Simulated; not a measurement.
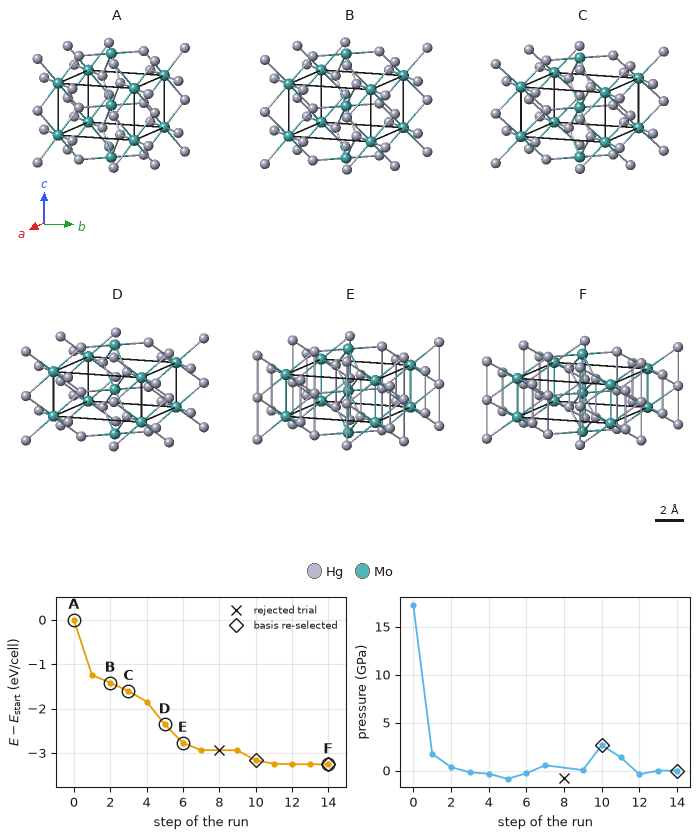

Frames of a relaxation of solid Hg₂Mo (built on the rutile_136 type) (coarse preliminary run), marked on the history of the run. A ball-and-stick model of the cell of the calculation, seen slightly off an axis.

Case: rutile type (P4_2/mnm, No. 136).

Method: DFT PBE, scalar-relativistic, plane waves, PAW.

Input file:
```yaml
crystal:
  lattice:
    - [5.9825537044, 0.0, 0.0]
    - [0.0, 5.9825537044, 0.0]
    - [0.0, 0.0, 3.8533688313]
  atoms:
    - { symbol: Hg, position: [0.306, 0.306, 0.0] }
    - { symbol: Hg, position: [0.194, 0.806, 0.5] }
    - { symbol: Hg, position: [0.694, 0.694, 0.0] }
    - { symbol: Hg, position: [0.806, 0.194, 0.5] }
    - { symbol: Mo, position: [0.0, 0.0, 0.0] }
    - { symbol: Mo, position: [0.5, 0.5, 0.5] }
basis:
  ecutwfc: 420
kpoints:
  mp_grid: { grid: [4, 4, 4] }
hamiltonian:
  xc: pbe
scf:
  occupations: { method: gaussian, width: 0.1 }
  lower_state_search: "off"
output:
  forces: true
  stress: true
  eigenvalues: true
relax:
  adjacent_minimum: "off"
  f_tol: 0.04
  max_steps: 70
  cell: { stress_tol: 0.4 }
```

Run as
```bash
dft run input.yaml --threads 1 --pin off --max-ram 2560MiB --backend cpu --events-out ev --progress --plain --runs-dir out
```

What happens along the run?

Answer. The energy falls by 3.254 eV per cell of the calculation in 11 accepted moves (14 points after the start). The largest force component goes from 1 to 0.0016 eV/Å. Pressure: 17.22 GPa at the start and −0.01 GPa at the end. The line search rejected the trial step at point 8 of the run. At 2 points the geometry stayed and the basis and grid were re-selected for the new cell (energy shift of 0.229 eV per cell of the calculation at most each time). The largest moves relative to the cell, 0.43 Å, are those of Hg1, Hg2, Hg3 and Hg4. Hg3 goes along [1 1 0]. Mo stays in place. Cell: a = b 5.983 → 7.340 Å (+22.7 %), c 3.853 → 2.875 Å (−25.4 %). Volume +12.3 %. Some distances before and after: Mo5–Mo5 3.853 → 2.875 Å, Hg1–Hg1 3.853 → 2.875 Å, Hg1–Mo6 2.531 → 2.834 Å, Hg1–Mo5 2.589 → 2.747 Å. Bond angles that change, for instance: Mo5–Hg2–Mo5 99.1° → 60.9°, Hg1–Mo6–Hg3 80.9° → 119.1°, Hg1–Mo6–Hg1 99.1° → 60.9°. The space group stays P4_2/mnm (No. 136). From step 0 to 2: Hg atoms move most (0.14 Å), volume +17.1 %, energy −1.416 eV per cell of the calculation. From step 2 to 3: Hg atoms move most (0.05 Å), energy −0.187 eV per cell of the calculation. From step 3 to 5: Hg atoms move most (0.10 Å), volume −2.1 %, energy −0.752 eV per cell of the calculation. From step 5 to 6: Hg atoms move most (0.04 Å), volume −2.7 %, energy −0.414 eV per cell of the calculation. From step 6 to 14: Hg atoms move most (0.06 Å), volume +0.6 %, energy −0.485 eV per cell of the calculation.

Limits of the set-up: the k-point mesh is coarse for a cell with partly filled bands.

The PBE cell relaxation behind this (6 atoms in its input) took 2.4 min of wall time on one thread of Arm Neoverse V2, with a peak memory of 0.47 GiB. The host was shared with other jobs. The program was a development build.
